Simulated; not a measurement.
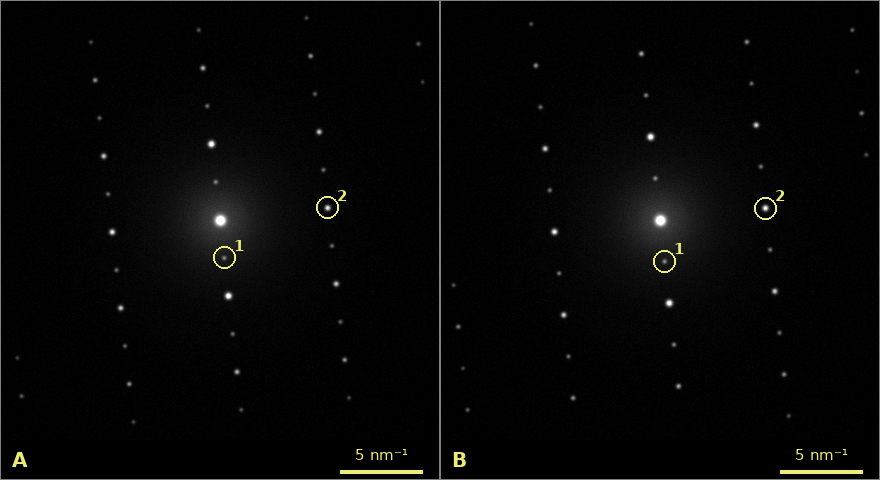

Kinematic electron diffraction patterns (120 kV, B = 0.5 Å², same scale) along [1-10] of the run's own cell, for the start and the end of one relaxation of GaB2 with the program, DFT PBE, scalar-relativistic, plane waves, PAW. k mesh 12×12×6. The start is a generated model structure, and the relaxation ends in the nearest stationary point of its symmetry, not necessarily the ground state. Spot 1 is 0 0 -2 and spot 2 is 1 1 0 in both.

Start structure:

```
Ga B
1.0
     3.07006    0.00000    0.00000
    -1.53503    2.65875    0.00000
     0.00000    0.00000    7.79374
Ga B
2 4
Direct
  0.33333 0.66667 0.25000
  0.66667 0.33333 0.75000
  0.33333 0.66667 0.51418
  0.66667 0.33333 0.01418
  0.33333 0.66667 0.98582
  0.66667 0.33333 0.48582
```

Which pattern belongs to the start structure, and which to the relaxed one?

B is the start: its cell gives d(1) = 3.897 Å, d(2) = 1.535 Å and an angle of 90.0°. A is the relaxed structure, with d(1) = 4.264 Å (+9.4 %), d(2) = 1.503 Å (-2.1 %) and 90.0°.

Summarise the relaxation behind the change.

The volume changed by +5.0 % to 11.13 Å³ an atom; with the mean shift removed, the atoms moved by up to 0.07 Å relative to the cell; the space group stayed P6_3/mmc (No. 194); the free energy fell by 16 meV an atom. Relaxed cell: a = 3.007 Å, b = 3.007 Å, c = 8.528 Å, α = 90.00°, β = 90.00°, γ = 120.00°.

Cost: the PBE cell relaxation behind this (6 atoms in its input) needed 1.7 min on one thread of Arm Neoverse V1, with a peak memory of 0.41 GiB. Command: `dft run input.yaml --threads 1 --pin off --max-ram 2560MiB --backend cpu --events-out ev --progress --plain --runs-dir out`. The host was shared, so the time is rough. The program was a development build.
